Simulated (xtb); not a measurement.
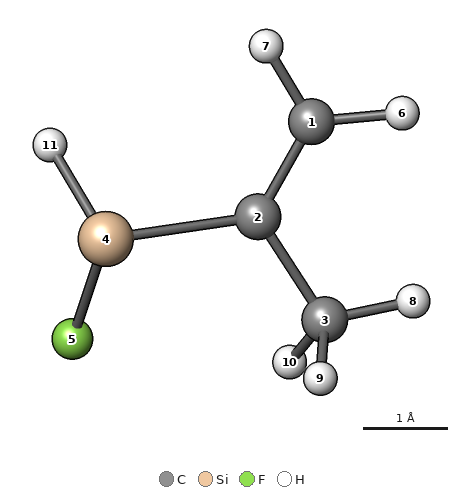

**Figure 1.** The input geometry (ball-and-stick view, seen at a tilt; atoms are numbered from 1 in the order of the input).

## C3H6FSi (charge −1): geometry relaxation (part 1 of 4)

The run: geometry relaxation of C3H6FSi, charge −1, SMILES C=C(C)[SiH-]F. Method and program: GFN2-xTB (xtb 6.7.1).

The geometry comes from this level: GFN2-xTB.

**Input file (struc.xyz)**
```
11

C      0.37166     0.43913     1.44659
C      0.14014     0.07772     0.18315
C     -1.21456     0.32801    -0.41152
Si     1.50851    -0.34734    -1.02625
F      0.67312    -1.38573    -2.11287
H     -0.38695     0.87459     2.09752
H      1.34324     0.29551     1.90251
H     -1.96669     0.58015     0.34517
H     -1.16215     1.15086    -1.12914
H     -1.55025    -0.55382    -0.95976
H      2.24393    -1.45908    -0.33542
```

Run on 1 thread of Intel Xeon @ 2.90GHz (Ice Lake), 64 GiB of memory available, shared host.

Launch command:
```bash
xtb --ohess vtight -c -1 --parallel 1 -- struc.xyz > out.txt 2> xtb.err
```

**Log**
```
* xtb version 6.7.1
   ID    Z sym.   atoms
    1    6 C      1-3
    2   14 Si     4
    3    9 F      5
    4    1 H      6-11

           -------------------------------------------------
          |                Calculation Setup                |
           -------------------------------------------------

          program call               : xtb --ohess vtight -c -1 --parallel 1 -- struc.xyz
          coordinate file            : struc.xyz
          omp threads                :                     1

           -------------------------------------------------
          |                 G F N 2 - x T B                 |
           -------------------------------------------------

      * Hamiltonian:
        H0-scaling (s, p, d)           1.850000    2.230000    2.230000
        zeta-weighting                 0.500000
      * Dispersion:
        s8                             2.700000
        a1                             0.520000
        a2                             5.000000
        s9                             5.000000
      * Repulsion:
        kExp                           1.500000    1.000000
        rExp                           1.000000
      * Coulomb:
        alpha                          2.000000
        third order                    shell-resolved
        anisotropic                    true
        a3                             3.000000
        a5                             4.000000
        cn-shift                       1.200000
        cn-exp                         4.000000
        max-rad                        5.000000

          ...................................................
          :                      SETUP                      :
          :.................................................:
          :  # basis functions                  32          :
          :  # atomic orbitals                  31          :
          :  # shells                           17          :
          :  # electrons                        30          :
          :  max. iterations                   250          :
          :  Hamiltonian                  GFN2-xTB          :
          :  restarted?                      false          :
          :  GBSA solvation                  false          :
          :  PC potential                    false          :
          :  electronic temp.          300.0000000     K    :
          :  accuracy                    1.0000000          :
          :  -> integral cutoff          0.2500000E+02      :
          :  -> integral neglect         0.1000000E-07      :
          :  -> SCF convergence          0.1000000E-05 Eh   :
          :  -> wf. convergence          0.1000000E-03 e    :
          :  Broyden damping             0.4000000          :
          :  net charge                         -1          :
          :  unpaired electrons                  0          :
          ...................................................

 iter      E             dE          RMSdq      gap      omega  full diag
   1    -16.2130273 -0.162130E+02  0.767E+00    2.83       0.0  T
   2    -16.2597610 -0.467337E-01  0.526E+00    1.70       1.0  T
   3    -16.2606332 -0.872143E-03  0.321E+00    2.47       1.0  T
   4    -16.2639775 -0.334433E-02  0.127E+00    1.85       1.0  T
   5    -16.2702546 -0.627711E-02  0.645E-01    2.09       1.0  T
   6    -16.2708880 -0.633329E-03  0.305E-01    2.13       1.0  T
   7    -16.2710068 -0.118806E-03  0.166E-01    2.12       1.0  T
   8    -16.2710224 -0.156566E-04  0.947E-02    2.13       1.0  T
   9    -16.2710294 -0.696155E-05  0.199E-02    2.14       1.5  T
  10    -16.2710297 -0.320778E-06  0.347E-03    2.14       8.7  T
  11    -16.2710297 -0.353207E-08  0.202E-03    2.14      15.0  T
  12    -16.2710297 -0.443611E-08  0.385E-04    2.14      78.3  T
  13    -16.2710297 -0.154472E-09  0.157E-04    2.14     191.8  T

   *** convergence criteria satisfied after 13 iterations ***

         #    Occupation            Energy/Eh            Energy/eV
      -------------------------------------------------------------
         1        2.0000           -0.5607504             -15.2588
       ...           ...                  ...                  ...
         9        2.0000           -0.2541346              -6.9154
        10        2.0000           -0.2485305              -6.7629
        11        2.0000           -0.2460526              -6.6954
        12        2.0000           -0.2359105              -6.4195
        13        2.0000           -0.1964824              -5.3466
        14        2.0000           -0.1746130              -4.7515
        15        2.0000           -0.0831821              -2.2635 (HOMO)
        16                         -0.0044708              -0.1217 (LUMO)
        17                          0.0586098               1.5949
        18                          0.0827755               2.2524
        19                          0.1924295               5.2363
        20                          0.2173099               5.9133
       ...                                ...                  ...
        31                          0.9122869              24.8246
      -------------------------------------------------------------
                  HL-Gap            0.0787113 Eh            2.1418 eV
             Fermi-level           -0.0438265 Eh           -1.1926 eV

 SCC (total)                   0 d,  0 h,  0 min,  0.005 sec
 SCC setup                      ...        0 min,  0.000 sec (  1.170%)
 Dispersion                     ...        0 min,  0.000 sec (  0.699%)
 classical contributions        ...        0 min,  0.000 sec (  0.252%)
 integral evaluation            ...        0 min,  0.001 sec ( 14.693%)
 iterations                     ...        0 min,  0.003 sec ( 52.933%)
 molecular gradient             ...        0 min,  0.002 sec ( 29.120%)
 printout                       ...        0 min,  0.000 sec (  1.008%)

         :::::::::::::::::::::::::::::::::::::::::::::::::::::
         ::                     SUMMARY                     ::
         :::::::::::::::::::::::::::::::::::::::::::::::::::::
         :: total energy             -16.097576692231 Eh    ::
         :: gradient norm              0.000871623475 Eh/a0 ::
         :: HOMO-LUMO gap              2.141843835903 eV    ::
         ::.................................................::
         :: SCC energy               -16.271022541905 Eh    ::
         :: -> isotropic ES            0.138024173607 Eh    ::
         :: -> anisotropic ES          0.001491278808 Eh    ::
         :: -> anisotropic XC         -0.002958806702 Eh    ::
         :: -> dispersion             -0.008382355371 Eh    ::
         :: repulsion energy           0.173445849674 Eh    ::
         :: add. restraining           0.000000000000 Eh    ::
         :: total charge              -1.000000000000 e     ::
         :::::::::::::::::::::::::::::::::::::::::::::::::::::

      -----------------------------------------------------------
     |                   =====================                   |
     |                        A N C O P T                        |
     |                   =====================                   |
     |               Approximate Normal Coordinate               |
     |                Rational Function Optimizer                |
      -----------------------------------------------------------
      -----------------------------------------------------------
     |                   =====================                   |
     |                        A N C O P T                        |
     |                   =====================                   |
     |               Approximate Normal Coordinate               |
     |                Rational Function Optimizer                |
      -----------------------------------------------------------

          ...................................................
          :                      SETUP                      :
          :.................................................:
          :   optimization level         verytight          :
          :   max. optcycles                   220          :
          :   ANC micro-cycles                  20          :
          :   degrees of freedom                27          :
          :.................................................:
          :   RF solver                   davidson          :
          :   write xtbopt.log                true          :
          :   linear?                        false          :
          :   energy convergence         0.1000000E-06 Eh   :
          :   grad. convergence          0.2000000E-03 Eh/α :
          :   maxmium RF displ.          1.0000000          :
          :   Hlow (freq-cutoff)         0.1000000E-01      :
          :   Hmax (freq-cutoff)         5.0000000          :
          :   S6 in model hess.         20.0000000          :
          ...................................................

generating ANC from exact Hessian ...
Using Lindh-Hessian (1995)
 Shifting diagonal of input Hessian by    7.8243543080223216E-003
 Lowest  eigenvalues of input Hessian
    0.000000    0.000000    0.000000    0.000000    0.000000    0.000000
    0.010000    0.014253    0.016051    0.017035    0.019863    0.025576
    0.032898    0.037012    0.046135    0.067659    0.078111    0.095998
 Highest eigenvalues
    1.088691    1.094343    1.119156    1.147620    1.376219    1.814232

........................................................................
.............................. CYCLE    1 ..............................
........................................................................

 iter      E             dE          RMSdq      gap      omega  full diag
   1    -16.2710297 -0.162710E+02  0.244E-05    2.14       0.0  T
   2    -16.2710297 -0.113687E-12  0.149E-05    2.14    2023.5  T
   3    -16.2710297  0.344613E-12  0.108E-05    2.14    2784.9  T
     SCC iter.                  ...        0 min,  0.001 sec
     gradient                   ...        0 min,  0.002 sec
 * total energy  :   -16.0975767 Eh     change       -0.2008349E-10 Eh
   gradient norm :     0.0008717 Eh/α   predicted     0.0000000E+00 (-100.00%)
   displ. norm   :     0.0206310 α      lambda       -0.3496951E-05
   maximum displ.:     0.0188191 α      in ANC's #1, #3, #4, ...

........................................................................
.............................. CYCLE    2 ..............................
........................................................................

 iter      E             dE          RMSdq      gap      omega  full diag
   1    -16.2708379 -0.162708E+02  0.268E-02    2.14       0.0  T
   2    -16.2708380 -0.755861E-07  0.198E-02    2.14       1.5  T
   3    -16.2708378  0.137749E-06  0.642E-03    2.14       4.7  T
   4    -16.2708380 -0.132926E-06  0.362E-03    2.14       8.3  T
   5    -16.2708380 -0.442399E-07  0.123E-03    2.14      24.5  T
   6    -16.2708380 -0.490035E-08  0.582E-04    2.14      51.8  T
   7    -16.2708380 -0.441943E-09  0.223E-04    2.14     135.0  T
     SCC iter.                  ...        0 min,  0.001 sec
     gradient                   ...        0 min,  0.002 sec
 * total energy  :   -16.0975800 Eh     change       -0.3305599E-05 Eh
   gradient norm :     0.0003900 Eh/α   predicted    -0.1750182E-05 ( -47.05%)
   displ. norm   :     0.0185934 α      lambda       -0.1644792E-05
   maximum displ.:     0.0169974 α      in ANC's #1, #3, #2, ...

........................................................................
.............................. CYCLE    3 ..............................
........................................................................

 iter      E             dE          RMSdq      gap      omega  full diag
   1    -16.2708143 -0.162708E+02  0.314E-02    2.14       0.0  T
   2    -16.2708144 -0.777996E-07  0.229E-02    2.14       1.3  T
   3    -16.2708141  0.250349E-06  0.791E-03    2.14       3.8  T
   4    -16.2708144 -0.237980E-06  0.385E-03    2.14       7.8  T
   5    -16.2708144 -0.625676E-07  0.108E-03    2.14      27.9  T
   6    -16.2708144 -0.172381E-08  0.568E-04    2.14      53.1  T
   7    -16.2708144 -0.674245E-09  0.175E-04    2.14     171.9  T
     SCC iter.                  ...        0 min,  0.001 sec
     gradient                   ...        0 min,  0.002 sec
 * total energy  :   -16.0975818 Eh     change       -0.1836429E-05 Eh
   gradient norm :     0.0003628 Eh/α   predicted    -0.8222175E-06 ( -55.23%)
   displ. norm   :     0.0196282 α      lambda       -0.1366820E-05
   maximum displ.:     0.0170208 α      in ANC's #1, #3, #2, ...

........................................................................
.............................. CYCLE    4 ..............................
........................................................................

 iter      E             dE          RMSdq      gap      omega  full diag
   1    -16.2708445 -0.162708E+02  0.306E-02    2.14       0.0  T
   2    -16.2708446 -0.741542E-07  0.221E-02    2.14       1.4  T
   3    -16.2708443  0.269918E-06  0.830E-03    2.14       3.6  T
   4    -16.2708446 -0.247887E-06  0.405E-03    2.14       7.4  T
   5    -16.2708447 -0.748303E-07  0.969E-04    2.14      31.1  T
   6    -16.2708447 -0.220805E-09  0.533E-04    2.14      56.6  T
     SCC iter.                  ...        0 min,  0.001 sec
     gradient                   ...        0 min,  0.002 sec
 * total energy  :   -16.0975833 Eh     change       -0.1462303E-05 Eh
   gradient norm :     0.0002569 Eh/α   predicted    -0.6829418E-06 ( -53.30%)
   displ. norm   :     0.0192988 α      lambda       -0.1021423E-05
   maximum displ.:     0.0161389 α      in ANC's #1, #2, #3, ...

........................................................................
.............................. CYCLE    5 ..............................
........................................................................

 iter      E             dE          RMSdq      gap      omega  full diag
   1    -16.2708585 -0.162709E+02  0.232E-02    2.14       0.0  T
   2    -16.2708585 -0.410519E-07  0.168E-02    2.14       1.8  T
   3    -16.2708583  0.201198E-06  0.659E-03    2.14       4.6  T
   4    -16.2708585 -0.200239E-06  0.287E-03    2.14      10.5  T
   5    -16.2708586 -0.333820E-07  0.776E-04    2.14      38.9  T
   6    -16.2708586 -0.263299E-09  0.410E-04    2.14      73.5  T
     SCC iter.                  ...        0 min,  0.001 sec
     gradient                   ...        0 min,  0.002 sec
 * total energy  :   -16.0975844 Eh     change       -0.1092682E-05 Eh
   gradient norm :     0.0002738 Eh/α   predicted    -0.5100803E-06 ( -53.32%)
   displ. norm   :     0.0213300 α      lambda       -0.7802092E-06
   maximum displ.:     0.0160241 α      in ANC's #1, #2, #3, ...

........................................................................
.............................. CYCLE    6 ..............................
........................................................................
```

Timing: the xtb run behind this (11 atoms in its input) needed 0.33 s of wall time on one thread of Intel Xeon Platinum 8375C (Ice Lake). The machine was shared with other jobs.
